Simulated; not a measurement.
## AgF (model cell, started as NiAs type), mode at q = (0.333, 0.333, 0) of 35.7i cm⁻¹, pattern of space group no. 36: energy from the parent against largest atomic shift, fitted and tested on a withheld row

System: AgF (model cell, started as NiAs type), mode at q = (0.333, 0.333, 0) of 35.7i cm⁻¹, pattern of space group no. 36, 6 Ag and 6 F in the cell. Cell as run: a = 5.262, b = 5.262, c = 6.862 Å, angles 90.0, 90.0, 60.0°, 12 atoms. From the study “AgF (model cell, started as NiAs type): following an unstable mode”.

Method: DFT PBEsol, scalar-relativistic, plane waves, PAW. Settings shared by all rows: cutoff 420 eV, Methfessel-Paxton occupations, smearing width 0.2 eV. How so shallow a well moves with the k mesh was not tested. Each path keeps the symmetry of its pattern, so a lower phase may lie along a pattern not tried. The starting cell was built on a prototype and not taken from a measurement, so the phase need not exist.

The table, with one value held back:

| largest atomic shift (Å) | energy from the parent (meV/atom) |
| --- | --- |
| 0 | 0.00 |
| 0.04 | -0.08 |
| 0.08 | -0.31 |
| 0.14 | -0.76 |
| 0.22 | -0.88 |
| 0.32 | ? |
| 0.45 | 21.12 |

**Question.** Choose a law, fit it, and give the withheld energy from the parent (largest atomic shift = 0.32 Å).

**Law.** Measured from the parent, where it is zero, the energy is expanded in even powers of the amplitude, as for a mode whose two signs are alike. In symbols, E = c2 u² + c4 u⁴ + c6 u⁶, with energy from the parent in meV/atom.

**Fit.** Least squares on 5 rows gives c2 = -52.4695, c4 = 687.854 and c6 = 426.165.

| largest atomic shift (Å) | computed | fit | computed − fit |
| --- | --- | --- | --- |
| 0.04 | -0.08 | -0.082 | 0.002 |
| 0.08 | -0.31 | -0.308 | -0.002 |
| 0.14 | -0.76 | -0.761 | 0.001 |
| 0.22 | -0.88 | -0.880 | 0.000 |
| 0.45 | 21.12 | 21.120 | 0.000 |

The quadratic term is negative, so the parent is unstable along this mode; the fit's minimum lies at u = 0.192 Å, 0.978 meV/atom down.

**Prediction.** At largest atomic shift = 0.32 Å the law predicts 2.297 meV/atom. The computed value is 2.32 meV/atom, 0.023 above the prediction. The row lies between fitted rows, so this is an interpolation. The miss is 15 times the rms residual of the fit, 0.002.

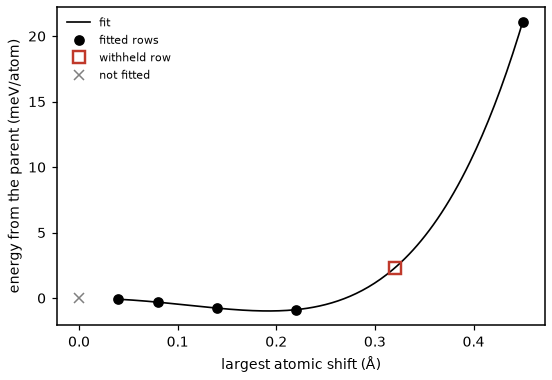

The rows, the fitted law and the withheld row.

Measured cost of this study's runs, whether or not they are used above (PBEsol, AgF, cutoff 420 eV), all on 4 threads of Intel Xeon 6975P-C (Granite Rapids), shared host:

| run | atoms | k-mesh | q-mesh | runs | wall time |
| --- | --- | --- | --- | --- | --- |
| SCF | 4 | 6×6×4 | – | 1 | 0.51 s |
| cell relaxation | 4 | 6×6×4 | – | 1 | 7.7 s |
| cell relaxation | 4 | 15×15×6 | – | 2 | 4.6 to 5.6 s each |
| DFPT phonons | 4 | 15×15×6 | – | 1 | 50 s |
| DFPT phonons | 4 | 15×15×6 | 3×3×2 | 1 | 9.5 min |
| SCF | 12 | 9×9×6 | – | 23 | 6.1 to 24 s each |
| cell relaxation | 12 | 9×9×6 | – | 2 | 3.6 to 3.7 min each |

[Hosts, paths, dates, database ids (printed as entryN), source tags and the programs' standing remarks are cut or masked in the printed files.]
